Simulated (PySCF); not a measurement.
**C$_{5}$H$_{10}$O: NMR shielding calculation**

System: C$_{5}$H$_{10}$O.
Method: GIAO PBE0/3-21G NMR shielding, non-relativistic, gas phase (PySCF 2.14.0).

The geometry comes from this level: GFN2-xTB. It belongs to a series of runs on one base structure; here: PBE0/3-21G; guess atom; damp 0.3. Figures and captions count atoms from 1; the log counts them from 0 in places.

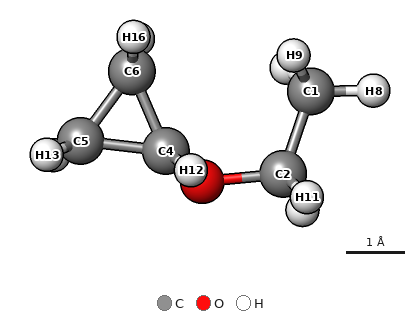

**Figure 1.** The structure as given in the input (ball-and-stick view, seen at a tilt; atoms are numbered from 1 in the order of the input). Bond lengths as drawn: C–C 1.49 to 1.53 Å, C–H 1.08 to 1.10 Å and C–O 1.39 to 1.41 Å.

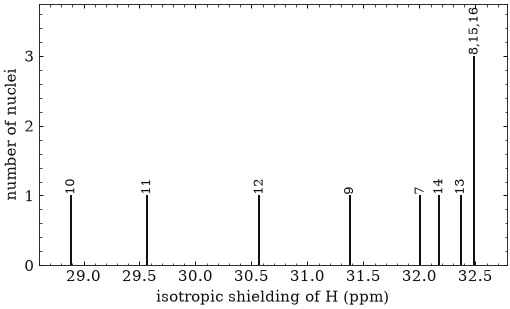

**Figure 2.** Isotropic shieldings of the hydrogen nuclei in this fixed geometry, labelled by atom number; shielding grows to the right, so chemical shift grows to the left. The least shielded is H10 (28.9 ppm), the most shielded H16 (32.5 ppm).

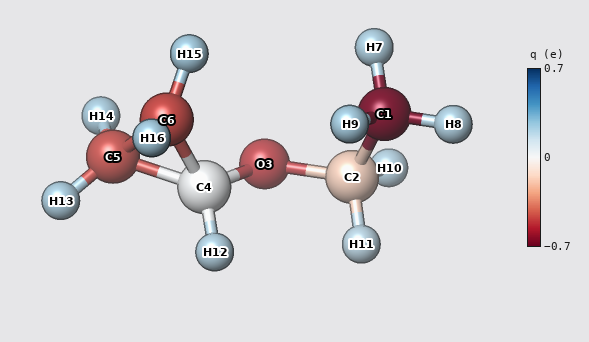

**Figure 3.** Mulliken charges, as the colour of each atom (ball-and-stick view, seen at a tilt; atoms are numbered from 1 in the order of the input; Mulliken charges depend strongly on the basis). By element: C −0.67 to +0.02, O −0.51 and H +0.20 to +0.25 e.

The input that produced these results follows, with the program's output.

Input
```
{"job": {"kind": "nmr", "xc": "PBE0", "basis": "3-21G", "pop": true, "scf": {"guess": "atom", "damp": 0.3}}, "charge": 0, "multiplicity": 1}
C      1.990289     0.362051     0.298526
C      1.385968    -0.487499    -0.816127
O      0.048151    -0.157035    -1.125757
C     -0.877880    -0.505561    -0.144583
C     -2.245264     0.084013    -0.259006
C     -1.341764     0.509112     0.863610
H      1.908078     1.416229     0.046457
H      3.039669     0.109039     0.423116
H      1.472673     0.183992     1.237939
H      1.933031    -0.328350    -1.748888
H      1.452607    -1.553251    -0.546926
H     -0.787263    -1.540758     0.184747
H     -3.095466    -0.542420    -0.038098
H     -2.406313     0.784982    -1.062084
H     -0.917487     1.499257     0.810421
H     -1.566626     0.175142     1.865241
```

The first line tells a small driver script what to run in PySCF; the rest is the geometry in Å.

Launched with:
```bash
OMP_NUM_THREADS=1 python <driver script> task.json out
```

What the program printed
```
damping 0.30 in the first 6 cycles
final grid: 120968 points
cycle   1  E = -269.7370417460  dE =  1.744e+00  |g| = 8.560e-01  |ddm| = 3.841e+00
cycle   2  E = -269.8836230311  dE = -1.466e-01  |g| = 3.446e-01  |ddm| = 1.251e+00
cycle   3  E = -269.9072587318  dE = -2.364e-02  |g| = 1.512e-01  |ddm| = 5.295e-01
cycle   4  E = -269.9112572871  dE = -3.999e-03  |g| = 7.412e-02  |ddm| = 2.333e-01
cycle   5  E = -269.9120384138  dE = -7.811e-04  |g| = 4.242e-02  |ddm| = 1.129e-01
cycle   6  E = -269.9117898554  dE =  2.486e-04  |g| = 5.711e-02  |ddm| = 9.645e-02
cycle   7  E = -269.9112691109  dE =  5.207e-04  |g| = 7.968e-02  |ddm| = 1.318e-01
cycle   8  E = -269.9123653144  dE = -1.096e-03  |g| = 4.047e-03  |ddm| = 7.721e-02
cycle   9  E = -269.9123692728  dE = -3.958e-06  |g| = 2.035e-04  |ddm| = 4.373e-03
cycle  10  E = -269.9123692818  dE = -8.971e-09  |g| = 8.098e-05  |ddm| = 3.715e-04
cycle  11  E = -269.9123692835  dE = -1.665e-09  |g| = 7.094e-06  |ddm| = 9.030e-05
cycle  12  E = -269.9123692835  dE = -1.103e-11  |g| = 3.082e-06  |ddm| = 1.294e-05
converged SCF energy = -269.9123692835

GIAO shielding tensors (ppm)
atom      isotropic    diamagn.    paramagn.     s11        s22        s33       span
  0 C      193.062     247.714     -54.652    179.758    194.026    205.403     25.645
  1 C      147.812     238.163     -90.351    117.708    133.400    192.329     74.621
  2 O      306.207     388.707     -82.500    279.544    295.900    343.178     63.634
  3 C      159.604     235.982     -76.379    126.713    131.595    220.503     93.789
  4 C      201.771     257.997     -56.226    177.718    199.853    227.744     50.026
  5 C      198.058     250.640     -52.582    172.467    197.678    224.028     51.560
  6 H       32.009      29.618       2.391     28.068     30.116     37.844      9.776
  7 H       32.473      31.139       1.334     28.268     29.661     39.489     11.221
  8 H       31.379      29.150       2.229     26.276     32.737     35.124      8.848
  9 H       28.888      30.024      -1.136     23.293     28.239     35.132     11.839
 10 H       29.566      29.011       0.555     24.182     29.775     34.740     10.558
 11 H       30.571      29.014       1.557     25.193     29.133     37.386     12.192
 12 H       32.369      33.121      -0.752     26.736     27.958     42.413     15.676
 13 H       32.176      31.347       0.828     26.761     29.147     40.620     13.859
 14 H       32.485      29.986       2.499     28.078     29.777     39.601     11.522
 15 H       32.516      31.719       0.797     27.402     28.169     41.977     14.575
```

Summary

- outcome: converged
- total energy: −269.912369 hartree
- HOMO: −6.52 eV
- LUMO: 3.16 eV
- dipole moment: 1.33 D
- isotropic shielding, C: 147.8 to 201.8 ppm
- isotropic shielding, O: 306.2 ppm
- isotropic shielding, H: 28.9 to 32.5 ppm
- hardware: 1 CPU thread, shared host
- wall time: 8.1 s
- peak memory: 0.49 GiB

Remarks

Settings chosen away from the usual ones: PBE0/3-21G; guess atom; damp 0.3.

Hardware: one thread of Intel Xeon at 2.6 GHz. The machine was shared with other jobs.
